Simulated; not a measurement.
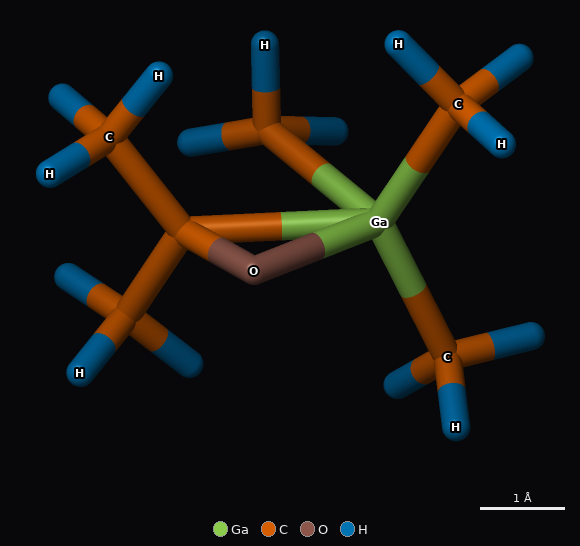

C₆H₁₅GaO, before the constrained relaxation. Style: stick. Shown at a tilt.

The reaction that was planned forms Ga1–O5, C2–C6 and breaks Ga1–C2 (atoms numbered from 1 in input order).

Theory: RKS PBE0-D4/def2-SVP.

Input file:
```yaml
crystal:
  periodic: [false, false, false]
  atoms:
    - {symbol: Ga, position_ang: [-1.196400, -0.170200, -0.054800]}
    - {symbol: C, position_ang: [0.644900, -1.181400, -0.671400]}
    - {symbol: C, position_ang: [-2.091900, 0.751900, -1.639800]}
    - {symbol: C, position_ang: [-2.059200, -1.364000, 1.349400]}
    - {symbol: O, position_ang: [-0.182600, 1.124400, 0.909700]}
    - {symbol: C, position_ang: [0.936200, 0.677600, 0.435200]}
    - {symbol: C, position_ang: [1.574000, 1.512600, -0.649500]}
    - {symbol: C, position_ang: [1.893700, 0.084100, 1.436700]}
    - {symbol: H, position_ang: [0.072500, -1.638100, -1.497700]}
    - {symbol: H, position_ang: [1.609500, -0.955400, -1.117200]}
    - {symbol: H, position_ang: [0.794000, -1.970800, 0.071000]}
    - {symbol: H, position_ang: [-1.391200, 0.969200, -2.450700]}
    - {symbol: H, position_ang: [-2.882600, 0.118500, -2.048300]}
    - {symbol: H, position_ang: [-2.551800, 1.694500, -1.334100]}
    - {symbol: H, position_ang: [-2.483100, -2.264600, 0.900300]}
    - {symbol: H, position_ang: [-1.342400, -1.669300, 2.115100]}
    - {symbol: H, position_ang: [-2.872000, -0.832700, 1.850100]}
    - {symbol: H, position_ang: [1.776800, 2.495600, -0.222800]}
    - {symbol: H, position_ang: [0.873700, 1.644900, -1.473000]}
    - {symbol: H, position_ang: [2.506700, 1.088300, -1.010600]}
    - {symbol: H, position_ang: [2.282900, 0.906900, 2.037900]}
    - {symbol: H, position_ang: [1.361800, -0.594300, 2.100500]}
    - {symbol: H, position_ang: [2.726600, -0.427800, 0.964300]}
basis:
  gaussian: {orbitals: def2-SVP}
hamiltonian: {xc: pbe0, dispersion: d4}
relax: {f_tol: 0.04, max_steps: 150, escape_saddle: false, constraints: [{distance: [0, 4]}, {distance: [1, 5]}, {distance: [0, 1]}]}
```

Run as
```bash
dft run in.yaml --threads 4 --pin off --events-out ev --progress --plain --max-ram 46080MiB --backend cuda --devices 0, --max-vram 37GiB
```

### What does the optimiser find from here?

After 10 accepted moves (11 points after the start) the energy has fallen by 3.20 kcal/mol. Largest force component left free by the constraints: 0.78 eV/Å at the start, 0.018 eV/Å at the end. The line search rejected the trial step at point 5 of the run, counted from 0. The forces were under the threshold at step 6 (counted from 0), but the run went on from there. The largest move after the best rigid fit is that of H13, 0.36 Å. Largest moves by element: H 0.36 Å, Ga 0.10 Å, C 0.09 Å, O 0.06 Å. Some distances before and after: Ga1–C3 2.041 → 1.968 Å, Ga1–C6 2.347 → 2.374 Å, C2–H10 1.086 → 1.096 Å, O5–C6 1.295 → 1.301 Å. Among the angles between lasting bonds that change: Ga1–C2–H9 88.0° → 82.8°, C2–Ga1–C4 106.3° → 102.2°, C4–Ga1–O5 105.9° → 109.1°.

Final geometry:

```xyz
23

Ga   -1.2401   -0.1005   -0.0062
C     0.5656   -1.1679   -0.6334
C    -2.0619    0.7203   -1.5954
C    -2.0183   -1.3358    1.3101
O    -0.1601    1.1809    0.9024
C     0.9524    0.6967    0.4337
C     1.5937    1.4871   -0.6792
C     1.8824    0.0777    1.4413
H    -0.1054   -1.5499   -1.4289
H     1.5088   -0.9721   -1.1564
H     0.7197   -1.9700    0.1010
H    -1.3129    1.2011   -2.2436
H    -2.5965   -0.0334   -2.1959
H    -2.7902    1.4905   -1.2955
H    -2.3388   -2.2740    0.8306
H    -1.2861   -1.5802    2.0940
H    -2.8978   -0.8853    1.7955
H     1.8788    2.4598   -0.2440
H     0.8742    1.6850   -1.4839
H     2.4920    1.0068   -1.0886
H     2.2940    0.9096    2.0386
H     1.3301   -0.5804    2.1239
H     2.7167   -0.4665    0.9801
```

The end point in the same view:

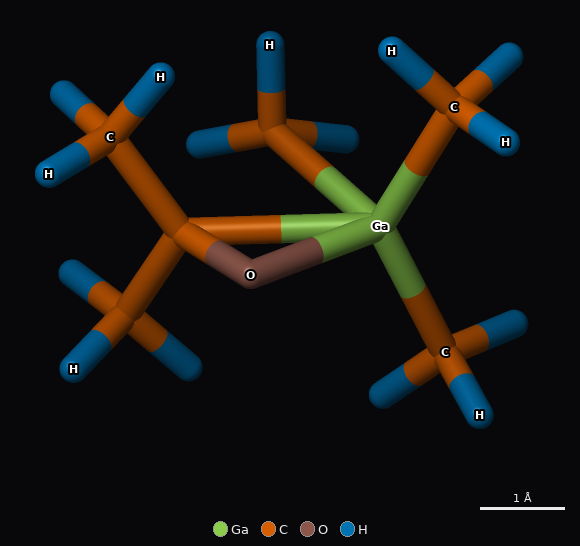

The PBE0-D4/def2-SVP run behind this (23 atoms in its input) took 18 s (wall time) on one NVIDIA H100 GPU, with 4 threads of AMD EPYC 7R13. The host and GPU were shared, so the time is rough. The program was a development build.
